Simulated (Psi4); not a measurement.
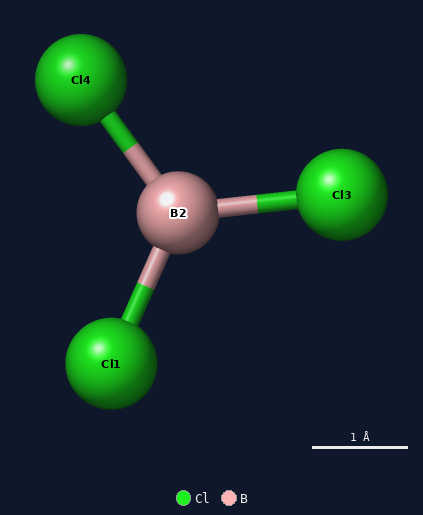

The structure as given in the input (ball-and-stick view, seen at a tilt; atoms are numbered from 1 in the order of the input). Bond lengths as drawn: B–Cl 1.74 Å.

Run report: BCl$_{3}$, geometry relaxation (part 1 of 4)

- system: BCl$_{3}$, SMILES ClB(Cl)Cl
- method: PBE0/STO-3G, RKS (Psi4 1.11)

The geometry comes from this level: PBE0-D4/def2-TZVP.

**Input (input.in)**
```
memory 1.6 GB

molecule {
  Cl    -0.257920     0.516440     1.638340
  B      0.000000     0.000000    -0.000010
  Cl     0.942010    -1.423060    -0.324000
  Cl    -0.684100     0.906610    -1.314320
  units angstrom
  symmetry c1
}

set {
  basis STO-3G
}

optimize("pbe0")
print_variables()
```

Hardware: 1 thread of Intel Xeon (Granite Rapids), 12 GiB of memory available, shared host.

Run as:
```bash
psi4 -i input.in -o input.out -n 1
```

**Log**
```
Psi4 1.11 release

gradient() will perform analytic gradient computation.

   => Loading Basis Set <=

    Name: STO-3G
    Role: ORBITAL
    Keyword: BASIS

         ---------------------------------------------------------
                                   SCF
                              RKS Reference
                        1 Threads,   1525 MiB Core
         ---------------------------------------------------------

  ==> Geometry <==

    Molecular point group: c1
    Full point group: C1

    Geometry (in Angstrom), charge = 0, multiplicity = 1:

       Center              X                  Y                   Z               Mass
    ------------   -----------------  -----------------  -----------------  -----------------
         CL          -0.257916983256     0.516443016744     1.638334916278    34.968852682000
         B            0.000003016744     0.000003016744    -0.000015083722    11.009305360000
         CL           0.942013016744    -1.423056983256    -0.324005083722    34.968852682000
         CL          -0.684096983256     0.906613016744    -1.314325083722    34.968852682000

  Running in c1 symmetry.

  Rotational constants: A =      0.10651  B =      0.10651  C =      0.05325 [cm^-1]
  Rotational constants: A =   3193.14334  B =   3193.02928  C =   1596.54315 [MHz]
  Nuclear repulsion =  230.173161754506793

  Charge       = 0
  Multiplicity = 1
  Electrons    = 56
  Nalpha       = 28
  Nbeta        = 28

  ==> Algorithm <==

  SCF Algorithm Type is DF.
  DIIS enabled.
  MOM disabled.
  Fractional occupation disabled.
  Guess Type is SAD.
  Energy threshold   = 1.00e-08
  Density threshold  = 1.00e-08
  Integral threshold = 1.00e-12

  ==> Primary Basis <==

  Basis Set: STO-3G
    Blend: STO-3G
    Number of shells: 18
    Number of basis functions: 32
    Number of Cartesian functions: 32
    Spherical Harmonics?: true
    Max angular momentum: 1

  ==> DFT Potential <==

   => LibXC <=

    Version 7.1.2

   => Composite Functional: PBE0 <=

    PBE0 Hyb-GGA Exchange-Correlation Functional

    Deriv               =              1
    GGA                 =           TRUE
    Meta                =          FALSE

    Exchange Hybrid     =           TRUE
    MP2 Hybrid          =          FALSE

   => Exchange Functionals <=

    0.7500   Perdew, Burke & Ernzerhof

   => Exact (HF) Exchange <=

    0.2500               HF

   => Correlation Functionals <=

    1.0000   Perdew, Burke & Ernzerhof

   => LibXC Density Thresholds  <==

    XC_HYB_GGA_XC_PBEH:  1.00E-15

   => Molecular Quadrature <=

    Radial Scheme          =       TREUTLER
    Pruning Scheme         =           NONE
    Nuclear Scheme         =       TREUTLER

    Blocking Scheme        =         OCTREE
    BS radius alpha        =              1
    Pruning alpha          =              1
    Radial Points          =             75
    Spherical Points       =            302
    Total Points           =          79519
    Total Blocks           =            658
    Max Points             =            256
    Max Functions          =             28
    Weights Tolerance      =       1.00E-15

   => Loading Basis Set <=

    Name: (STO-3G AUX)
    Role: JKFIT
    Keyword: DF_BASIS_SCF

  ==> Integral Setup <==

  DFHelper Memory: AOs need 0.005 GiB; user supplied 1.069 GiB.
  SCF_SUBTYPE=INCORE selected. In-core MEM_DF algorithm will be used.
  Using in-core AOs.

  ==> MemDFJK: Density-Fitted J/K Matrices <==

    J tasked:                   Yes
    K tasked:                   Yes
    wK tasked:                   No
    Memory [MiB]:              1094
    Algorithm:                 Core
    Schwarz Cutoff:           1E-12
    Mask sparsity (%):      14.6484
    Fitting Condition:        1E-10

   => Auxiliary Basis Set <=

  Basis Set: (STO-3G AUX)
    Blend: DEF2-UNIVERSAL-JKFIT
    Number of shells: 139
    Number of basis functions: 459
    Number of Cartesian functions: 554
    Spherical Harmonics?: true
    Max angular momentum: 4

  Cached 100.0% of DFT collocation blocks in 0.049 [GiB].

  Minimum eigenvalue in the overlap matrix is 2.6687562060E-01.
  Reciprocal condition number of the overlap matrix is 1.3860976216E-01.
    Using symmetric orthogonalization.

  ==> Pre-Iterations <==

  SCF Guess: Superposition of Atomic Densities via on-the-fly atomic UHF (no occupation information).

   -------------------------
    Irrep   Nso     Nmo
   -------------------------
     A         32      32
   -------------------------
    Total      32      32
   -------------------------

  ==> Iterations <==

                           Total Energy        Delta E     RMS |[F,P]|

   @DF-RKS iter SAD: -1389.14578398484218   -1.38915e+03   0.00000e+00
   @DF-RKS iter   1: -1389.66212157980590   -5.16338e-01   1.25996e-02 ADIIS/DIIS
   @DF-RKS iter   2: -1389.55629852261791    1.05823e-01   1.87160e-02 ADIIS/DIIS
   @DF-RKS iter   3: -1389.80132006290978   -2.45022e-01   4.39443e-04 ADIIS/DIIS
   @DF-RKS iter   4: -1389.80147103673244   -1.50974e-04   6.44795e-06 DIIS
   @DF-RKS iter   5: -1389.80147108606502   -4.93326e-08   7.87352e-07 DIIS
   @DF-RKS iter   6: -1389.80147108666711   -6.02085e-10   1.59476e-07 DIIS
   @DF-RKS iter   7: -1389.80147108668757   -2.04636e-11   1.53873e-08 DIIS
   @DF-RKS iter   8: -1389.80147108668803   -4.54747e-13   2.52153e-09 DIIS
  Energy and wave function converged.

  ==> Post-Iterations <==

   Electrons on quadrature grid:
      Ntotal   =   56.0000010791 ; deviation = 1.079e-06

    Orbital Energies [Eh]
    ---------------------

    Doubly Occupied:

       1A   -100.695071     2A   -100.695063     3A   -100.695061
       4A     -9.391485     5A     -9.391408     6A     -9.391402
       7A     -7.140435     8A     -7.140267     9A     -7.140255
      10A     -7.129394    11A     -7.129175    12A     -7.129172
      13A     -7.126910    14A     -7.126612    15A     -7.126608
      16A     -6.790081    17A     -0.889770    18A     -0.825751
      19A     -0.825744    20A     -0.502289    21A     -0.438366
      22A     -0.438363    23A     -0.395621    24A     -0.318192
      25A     -0.318189    26A     -0.317197    27A     -0.317193
      28A     -0.294009

    Virtual:

      29A     -0.000440    30A      0.168889    31A      0.270549
      32A      0.270561

    Final Occupation by Irrep:
              A
    DOCC [    28 ]
    NA   [    28 ]
    NB   [    28 ]

  @DF-RKS Final Energy: -1389.80147108668803

   => Energetics <=

    Nuclear Repulsion Energy =            230.1731617545067934
    One-Electron Energy =               -2378.6607954232604243
    Two-Electron Energy =                 825.2084198541903106
    DFT Exchange-Correlation Energy =     -66.5222572721247758
    Empirical Dispersion Energy =           0.0000000000000000
    VV10 Nonlocal Energy =                  0.0000000000000000
    Total Energy =                      -1389.8014710866880250

Computation Completed

Properties will be evaluated at   0.000000,   0.000000,   0.000000 [a0]

Properties computed using the SCF density matrix

 Multipole Moments:

 ------------------------------------------------------------------------------------
     Multipole            Electronic (a.u.)      Nuclear  (a.u.)        Total (a.u.)
 ------------------------------------------------------------------------------------

 L = 1.  Multiply by 2.5417464519 to convert [e a0] to [Debye]
 Dipole X            :         -0.0000100           -0.0000020           -0.0000121
 Dipole Y            :          0.0000275           -0.0000020            0.0000255
 Dipole Z            :         -0.0000488            0.0000100           -0.0000388
 Magnitude           :                                                    0.0000479

 ------------------------------------------------------------------------------------

	total time  =          1 seconds =       0.02 minutes

         ------------------------------------------------------------
                                   SCF GRAD
         ------------------------------------------------------------

  ==> Geometry <==

    Molecular point group: c1
    Full point group: C1

    Geometry (in Angstrom), charge = 0, multiplicity = 1:

       Center              X                  Y                   Z               Mass
    ------------   -----------------  -----------------  -----------------  -----------------
         CL          -0.257916983256     0.516443016744     1.638334916278    34.968852682000
         B            0.000003016744     0.000003016744    -0.000015083722    11.009305360000
         CL           0.942013016744    -1.423056983256    -0.324005083722    34.968852682000
         CL          -0.684096983256     0.906613016744    -1.314325083722    34.968852682000

  Nuclear repulsion =  230.173161754506793

  ==> Basis Set <==

  Basis Set: STO-3G
    Blend: STO-3G
    Number of shells: 18
    Number of basis functions: 32
    Number of Cartesian functions: 32
    Spherical Harmonics?: true
    Max angular momentum: 1

  ==> DFJKGrad: Density-Fitted SCF Gradients <==

    Gradient:                    1
    J tasked:                  Yes
    K tasked:                  Yes
    wK tasked:                  No
    Integrals threads:           1
    Memory [MiB]:             1144
    Schwarz Cutoff:          1E-12
    Fitting Condition:       1E-10

   => Auxiliary Basis Set <=

  Basis Set: (STO-3G AUX)
    Blend: DEF2-UNIVERSAL-JKFIT
    Number of shells: 139
    Number of basis functions: 459
    Number of Cartesian functions: 554
    Spherical Harmonics?: true
    Max angular momentum: 4

   => Molecular Quadrature <=

    Radial Scheme          =       TREUTLER
    Pruning Scheme         =           NONE
    Nuclear Scheme         =       TREUTLER

    Blocking Scheme        =         OCTREE
    BS radius alpha        =              1
    Pruning alpha          =              1
    Radial Points          =             75
    Spherical Points       =            302
    Total Points           =          79519
    Total Blocks           =            658
    Max Points             =            256
    Max Functions          =             28
    Weights Tolerance      =       1.00E-15

  -Total Gradient:
     Atom            X                  Y                   Z
    ------   -----------------  -----------------  -----------------
       1        0.003060443844    -0.006140020979    -0.019580890344
       2        0.000007202173    -0.000007925205     0.000018496179
       3       -0.011228810559     0.016963327976     0.003873081150
       4        0.008142973075    -0.010789145458     0.015680458024

	total time  =          0 seconds =       0.00 minutes

    			-----------------------------------------

    			 OPTKING 3.0: for geometry optimizations

    			        with contributions from

    			-----------------------------------------

	                            ===> Fragment 1 <==

	 Z (Atomic Numbers)          Masses                          Geom
	      17.000000            34.968853         -0.48739246  0.97593586  3.09600429
	       5.000000            11.009305          0.00000570  0.00000570 -0.00002850
	      17.000000            34.968853          1.78014661 -2.68918796 -0.61228087
	      17.000000            34.968853         -1.29275594  1.71325030 -2.48371445

	 - Coordinate -           - BOHR/RAD -       - ANG/DEG -
	 R(1,2)           =         3.282593           1.737073
	 R(2,3)           =         3.282608           1.737081
	 R(2,4)           =         3.282550           1.737051
	 B(1,2,3)         =         2.094387         119.999526
	 B(1,2,4)         =         2.094378         119.999009
	 B(3,2,4)         =         2.094421         120.001465
	 O(1,2,3,4)       =        -0.000009          -0.000533
	 O(3,2,1,4)       =         0.000009           0.000533
	 O(4,2,1,3)       =        -0.000009          -0.000533

	        --- Internal Coordinate Step in ANG or DEG, aJ/ANG or AJ/DEG ---
	-------------------------------------------------------------------------------
	           Coordinate      Previous         Force          Change          New
	           ----------      --------        ------          ------        ------
	               R(1,2)       1.73707        0.17094        0.03413       1.77120
	               R(2,3)       1.73708        0.17055        0.03405       1.77113
	               R(2,4)       1.73705        0.17062        0.03406       1.77111
	             B(1,2,3)     119.99953       -0.00000       -0.00349     119.99603
	             B(1,2,4)     119.99901        0.00000        0.01211     120.01112
	             B(3,2,4)     120.00147       -0.00000       -0.00862     119.99284
	           O(1,2,3,4)      -0.00053        0.00000        0.00370       0.00317
	           O(3,2,1,4)       0.00053       -0.00000       -0.00370      -0.00317
	           O(4,2,1,3)      -0.00053        0.00000        0.00370       0.00317
	-------------------------------------------------------------------------------

	                                 ==> Convergence Check <==

	Measures of convergence in internal coordinates in au.

	Criteria marked as inactive (o), active & met (*), and active & unmet ( ).

	----------------------------------------------------------------------------------------------~
	   Step    Total Energy     Delta E     Max Force     RMS Force      Max Disp      RMS Disp   ~
	----------------------------------------------------------------------------------------------~
	  Convergence Criteria     1.00e-06 *    3.00e-04 *             o    1.20e-03 *             o~
	----------------------------------------------------------------------------------------------~
	     1   -1389.80147109   -1.39e+03      2.07e-02      1.20e-02 o    6.45e-02      3.72e-02 o  ~
	----------------------------------------------------------------------------------------------

Next Geometry in Ang
	Fragment 1 (Ang)

	   Cl  -0.2629262821   0.5265262048   1.6705915049
	    B  -0.0000578363   0.0000437938   0.0000043900
	   Cl   0.9604404617  -1.4508812794  -0.3303897094
	   Cl  -0.6974542763   0.9243133478  -1.3402165204

    Structure for next step:
    Molecular point group: c1
    Full point group: C1

    Geometry (in Angstrom), charge = 0, multiplicity = 1:
```

Timing: the Psi4 run behind this (4 atoms in its input) took 6.3 s (wall time) on one thread of Intel Xeon 6975P-C (Granite Rapids). The machine was shared with other jobs.
